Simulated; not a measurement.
GaH2BrCl2: several calculations on one system

**1. Relaxation**

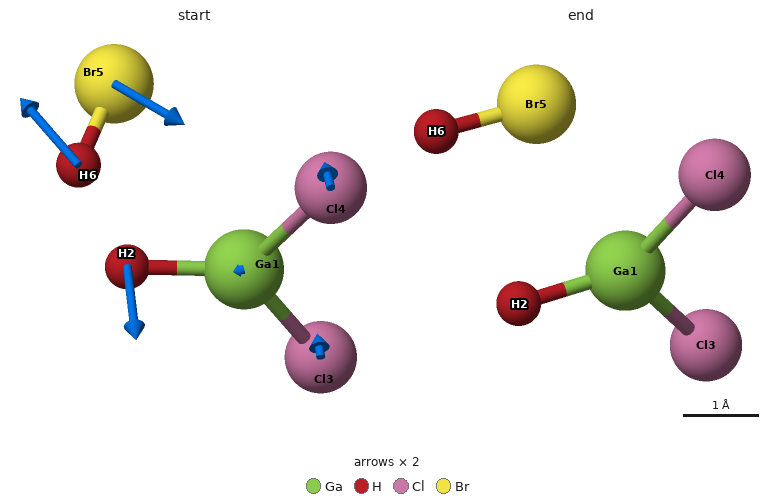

The structure of GaH2BrCl2 before (left) and after (right) a relaxation, at one scale. The blue arrows give the displacements, 2 times their true length.

The picture is a ball-and-stick view, seen from a free direction.

The run was meant to prepare an end point of a later path (reaction) calculation, from a guessed geometry; whether the relaxed structure still is that end point isn't judged here.

Method: RKS B3LYP/def2-SVP.

Input
```yaml
crystal:
  periodic: [false, false, false]
  atoms:
    - { symbol: Ga, position_ang: [-0.005684, 0.244945, -0.093365] }
    - { symbol: H, position_ang: [-0.001172, 0.178398, 1.470795] }
    - { symbol: Cl, position_ang: [1.839089, 0.332577, -1.195704] }
    - { symbol: Cl, position_ang: [-1.859798, 0.30138, -1.184258] }
    - { symbol: Br, position_ang: [0.115257, -3.001519, 1.503613] }
    - { symbol: H, position_ang: [0.068509, -1.599481, 2.044918] }
basis:
  gaussian: { orbitals: def2-SVP }
hamiltonian:
  xc: b3lyp
relax:
  f_tol: 0.03
  max_steps: 50
output:
  orbitals: {}
```

Launched with:
```bash
dft run input.yaml --threads 2 --pin off --max-ram 3072MiB --backend cpu --events-out ev --progress --plain --runs-dir out
```

Describe what moved and what it gained.

Over 9 accepted moves (11 points after the start) the energy falls by 0.212 eV. Largest force component: 1.4 eV/Å at the start, 0.018 eV/Å at the end. The line search rejected the trial steps at points 4, 9 of the run, counted from 0. The largest move after the best rigid fit is that of H6, 0.69 Å. Largest moves by element: H 0.69 Å, Br 0.60 Å, Cl 0.25 Å, Ga 0.08 Å. Some distances before and after: Ga1–Br5 3.620 → 3.069 Å, Br5–H6 1.504 → 1.431 Å, Ga1–Cl3 2.151 → 2.162 Å, Ga1–H2 1.566 → 1.554 Å. Among the angles between lasting bonds that change: Cl3–Ga1–Cl4 118.6° → 115.2°. The run took 54 s on 2 threads of Arm Neoverse V1 (shared host), peak memory 0.29 GiB.

**2. Relaxation**

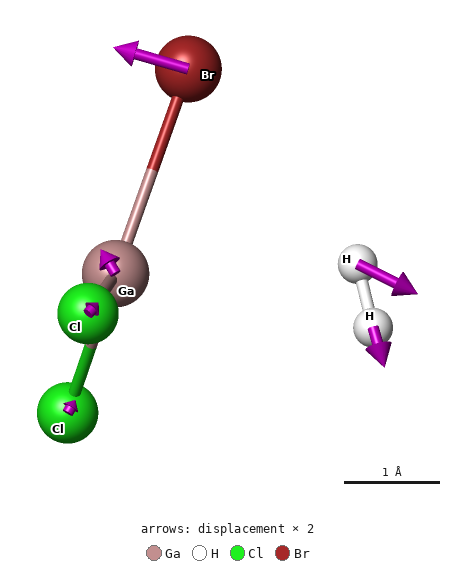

A relaxation of GaH₂BrCl₂. The starting structure is drawn; purple arrows show the displacements, 2 times their true length. The two geometries are superimposed by the best rigid fit.

A ball-and-stick model, seen from a free direction.

The run was meant to prepare an end point of a later path (reaction) calculation, from a guessed geometry; whether the relaxed structure still is that end point isn't judged here.

Level of theory: RKS B3LYP/def2-SVP.

The input:
```yaml
crystal:
  periodic: [false, false, false]
  atoms:
    - { symbol: Ga, position_ang: [0.028838, -0.712942, -0.440704] }
    - { symbol: H, position_ang: [0.018942, 0.150842, 2.191256] }
    - { symbol: Cl, position_ang: [1.86256, 0.25678, -0.963371] }
    - { symbol: Cl, position_ang: [-1.845298, 0.188871, -0.943891] }
    - { symbol: Br, position_ang: [0.07722, -2.862296, 0.58904] }
    - { symbol: H, position_ang: [0.013938, -0.564954, 2.11367] }
basis:
  gaussian: { orbitals: def2-SVP }
hamiltonian:
  xc: b3lyp
relax:
  f_tol: 0.03
  max_steps: 50
```

Command:
```bash
dft run input.yaml --threads 2 --pin off --max-ram 3072MiB --backend cpu --events-out ev --progress --plain --runs-dir out
```

Q: What did the optimiser do to the structure, and how much energy did it gain?

A: Over 8 geometry steps the energy falls by 3.47 kcal/mol. The largest force component goes from 1.8 to 0.013 eV/Å. The atom that moves furthest after the best rigid fit is Br5 (0.41 Å). By element the largest moves are Br 0.41 Å, H 0.36 Å, Ga 0.15 Å, Cl 0.09 Å. Near-neighbour distances that change, for instance: Ga1–Br5 2.384 → 2.282 Å, H2–H6 0.720 → 0.762 Å. The run took 43 s on 2 threads of Arm Neoverse V1, with other jobs on the host, peak memory 0.29 GiB.

Limits of the set-up: the start holds two separate molecules, 2.6 Å apart at their closest, whose relative position is a soft coordinate and is computed without a dispersion correction.

**3. Path**

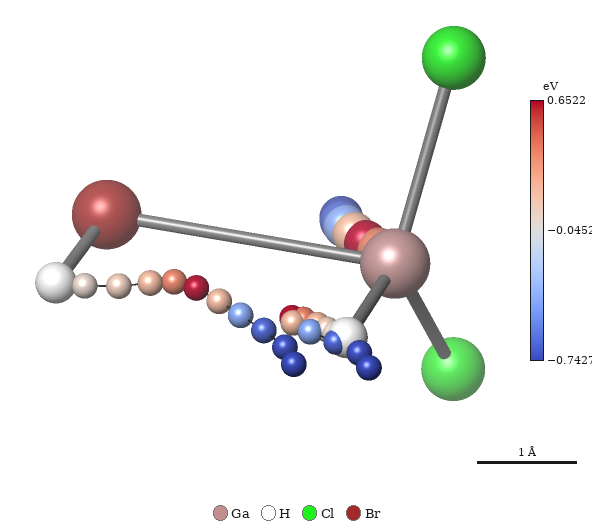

A nudged-elastic-band calculation for GaH₂BrCl₂, made up at the start of GaHCl2 and HBr. Images are numbered from 0 (start) to 10 (end). The start is drawn whole; smaller spheres mark the moving atoms (Ga, H) in the later images, joined by lines and coloured by the energy of the image relative to the start. A ball-and-stick model, seen at a tilt.

All numbers below come from RKS B3LYP/def2-SVP. Settings: 9 movable images; climbing image; force threshold 0.05 eV/Å; iteration limit 32; starting path through a guess of the saddle point.

Q: Describe the path and its energy.

A: Breaking: Br–H (1.43 → 3.45 Å), Ga–H (1.55 → 2.99 Å). Forming: H–H (3.14 → 0.76 Å). The highest point, image 5, lies 0.65 eV above the start and 1.39 eV above the end; the end is at −0.74 eV relative to the start. The band converged in 7 iterations. The largest component of the band force went from 2.8 to 0.016 eV/Å. The climbing image converged on the top of the path. Its vibrational analysis gives one imaginary mode (987i cm⁻¹), as a transition state must have.
